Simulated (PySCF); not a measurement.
# C2H7ClOSi (SMILES OC(Cl)C[SiH3]): what the fields show

Input

```
{"job": {"kind": "nmr", "xc": "PBE0", "basis": "pcSseg-2"}, "charge": 0, "multiplicity": 1}
C     -0.127932    -0.351567    -1.223684
C      0.706075     0.168903    -0.072781
Si    -0.146664    -0.048040     1.608611
O     -1.408182     0.138341    -1.252653
Cl     0.743959     0.000456    -2.797444
H     -0.209519    -1.446462    -1.201262
H      0.926088     1.239478    -0.230437
H      1.680699    -0.343478    -0.059343
H     -0.636918    -1.451412     1.755266
H     -1.296064     0.893064     1.755330
H      0.846203     0.240751     2.687527
H     -1.371469     1.103569    -1.233983
```

Launched as:

```sh
OMP_NUM_THREADS=1 python cluster_run.py task.json out
```

Geometry: PBE0-D3(BJ)/def2-SVP.

All numbers below come from PySCF, PBE0/pcSseg-2, SCF density, gas phase, non-relativistic.

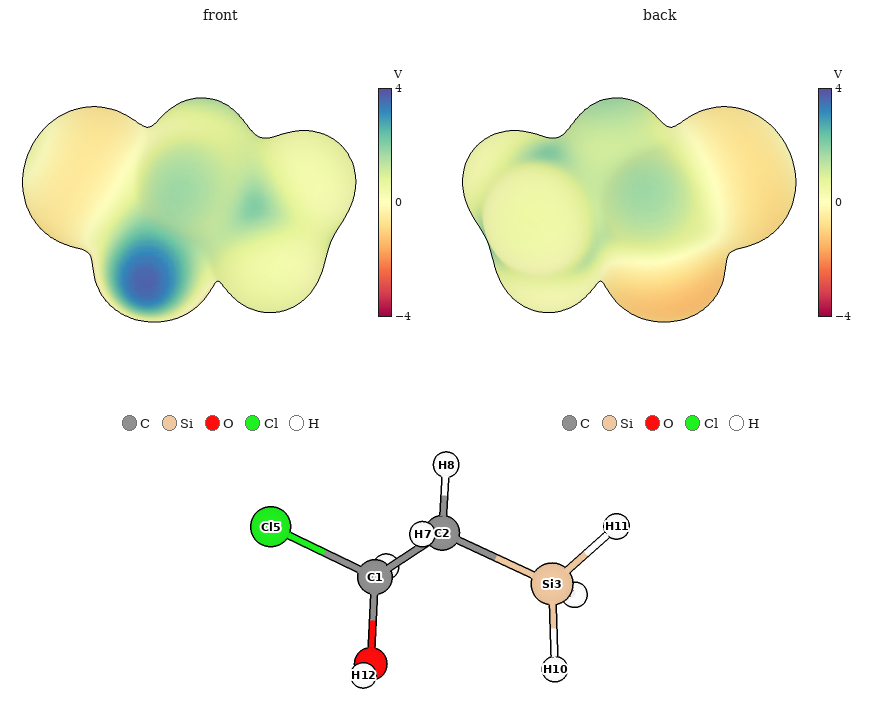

Figure 1. The electrostatic potential painted on the density surface at 0.004 e/bohr³, seen from the front and from behind; the colour scale runs from red (negative) to blue (positive). The bare structure is drawn below in the same view.

> Where is the surface potential most negative and most positive?

The most negative region (about −1.3 V, or −30 kcal/mol for a unit charge) lies over O4, the most positive (about +3.6 V, or +83 kcal/mol for a unit charge) over H12. Cl5 shows a σ-hole: about +0.3 V, or +7 kcal/mol for a unit charge at the tip opposite its bond, against about −0.6 V, or −14 kcal/mol for a unit charge on its flanks. O4 is a likely acceptor of a hydrogen bond.

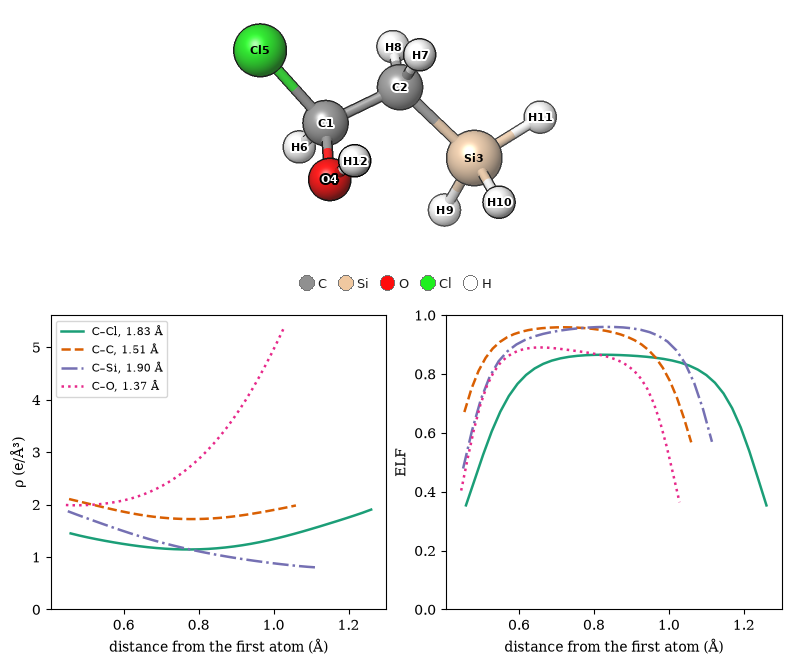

Figure 2. Electron density and ELF along straight lines between neighbouring atoms. The curves leave out the atomic cores. The structure is drawn too.

> What can be read from the curves?

C–Cl (1.83 Å): ρ at the midpoint is about 1.2 e/Å³; the ELF peaks at about 0.85 between the atoms: a shared electron pair.
C–C (1.51 Å): ρ at the midpoint is about 1.7 e/Å³; the ELF peaks at about 0.95 between the atoms: localised, covalent bonding.
C–Si (1.90 Å): the density is about 0.93 e/Å³ at the midpoint; the ELF peaks at about 0.95 between the atoms; localised, covalent bonding.
C–O (1.37 Å): ρ is about 2.3 e/Å³ halfway, with its minimum of 2 e/Å³ about 0.5 Å from C; the ELF peaks at about 0.90 between the atoms, as expected for a polar covalent bond.

The PBE0/pcSseg-2 NMR shielding run behind this (12 atoms in its input) took 38 s on one thread of Arm Neoverse V2, with a peak memory of 1.1 GiB. The host was shared with other jobs.
